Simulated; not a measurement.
**Single-point calculation of CH₃Si**

CH₃Si, multiplicity 2, computed with PBE0/def2-TZVP, UKS, dispersion D4.

The geometry was optimised with PBE0/def2-SVP.

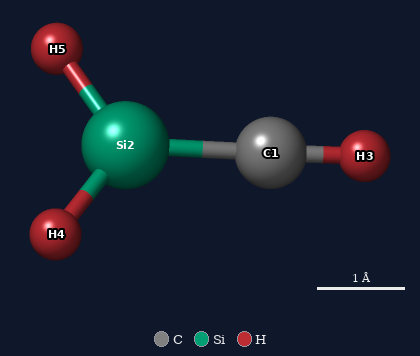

Fig. 1: The structure (ball-and-stick view, seen at a tilt; atoms are numbered from 1 in the order of the input).

## Input
```yaml
basis:
  gaussian: {orbitals: def2-TZVP}
crystal:
  periodic: [false, false, false]
  atoms:
    - {symbol: C, position_ang: [-0.397035, 0.218639, 0.717242]}
    - {symbol: Si, position_ang: [0.617354, -1.119309, 0.719511]}
    - {symbol: H, position_ang: [-1.060268, 1.074947, 0.736515]}
    - {symbol: H, position_ang: [1.598548, -1.381216, -0.365533]}
    - {symbol: H, position_ang: [0.604901, -2.133761, 1.805965]}
magnetization: {spin_polarized: true, initial_magnetization: 1}
hamiltonian: {xc: pbe0, dispersion: d4}
total_charge: 0
```

Hardware: 1 thread of Intel Xeon @ 2.50GHz (Skylake/Cascade Lake), 32 GiB of memory available, shared host.

Launch command:
```bash
dft run molecule.yaml --threads 1 --pin off --max-ram 3480MiB --events-out events.jsonl --progress --plain --runs-dir runs
```

## What the program printed
```
Functional definition: PBE0
  name "PBE0"
  parameter a = 0.25
  parameter kappa = 0.804
  parameter beta = 0.06672455060314922
  exchange = (1 - a)*pbe_x(kappa = kappa, mu = beta*pi^2/3) + a*exact_x
  correlation = pbe_c(beta = beta)
580 factors; their error is unknown
mean field evaluation 1: about -8949.6320 eV, gradient 3.2e1 eV
mean field evaluation 2: about -8935.5356 eV, gradient 5.1e1 eV
mean field evaluation 4: about -8955.3538 eV, gradient 2.3e0 eV
mean field evaluation 8: about -8955.3909 eV, gradient 1.4e-1 eV
mean field evaluation 16: about -8955.4251 eV, gradient 5.2e-4 eV
mean field -8955.42513643 eV, -329.1058035585 hartree, gradient 2.8e-5 eV, S^2 0.788195; 4 other end points of the search recorded, 0 dependent functions left out
reference -8955.42516141 eV, -329.1058044765 hartree; 12, 11 occupied and 74, 75 virtual orbitals, 580 factors
Total energy: -8955.47994522 eV, -329.1078177443 hartree
```

## Results in brief

- outcome: converged
- total energy: −329.107818 hartree
- SCF energy: −329.105804 hartree
- dispersion energy: −0.002013 hartree
- basis functions: 86
- ⟨S²⟩: 0.788
- SCF solution under orbital rotations: stable
- wall time: 2.7 s
- peak memory: 0.15 GiB
